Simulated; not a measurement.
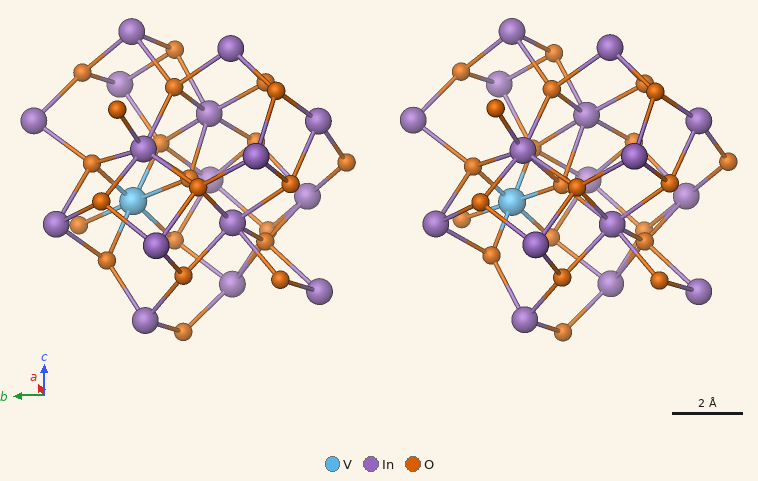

Two geometries of a defect cell of composition VIn31O48, drawn at one scale. One is the start of a relaxation, the other its converged end. The picture is a ball-and-stick view of the atoms within 5.0 Å of the atom that moves most (axes of the cell of the calculation (origin shifted)), seen from a free direction.

Level of theory: DFT, PBEsol, PAW, plane waves. Set-up: plane-wave cutoff 420 eV; k-point mesh 1 × 1 × 1; mesh shifted by (0.25, 0.25, 0.25); no spin polarisation; atoms relaxed in a fixed cell; force threshold 0.03 eV/Å; at most 80 steps.

Which of the two is the end point?

The right one is the relaxed one. The largest move is that of an O atom, 0.30 Å along [2 2 −3]. Largest moves by element: O 0.30 Å, In 0.08 Å, V 0.02 Å. The cell doesn't change. Near-neighbour distances that change, for instance: O–V 2.225 → 1.950 Å, O–V 2.211 → 1.958 Å, O–V 2.189 → 1.948 Å, O–V 2.167 → 1.945 Å. Bond angles that change, for instance: V–O–In 123.4° → 134.5°, In–O–In 127.5° → 117.1°, O–In–O 79.8° → 69.6°. Over 5 geometry steps the energy falls by 2.069 eV per cell of the calculation. The largest force component goes from 1.4 to 0.018 eV/Å.

Cost: the PBEsol relaxation behind this (80 atoms in its input) needed 7.1 s of wall time on one NVIDIA GB200 GPU, with 8 threads of Arm Neoverse V2. Launch command: `dft run in.yaml --threads 8 --pin off --max-ram 118750MiB --runs-dir r --events-out ev --progress --plain --backend cuda --devices 0, --max-vram 170GiB`. The host was shared, and the program was a development build.
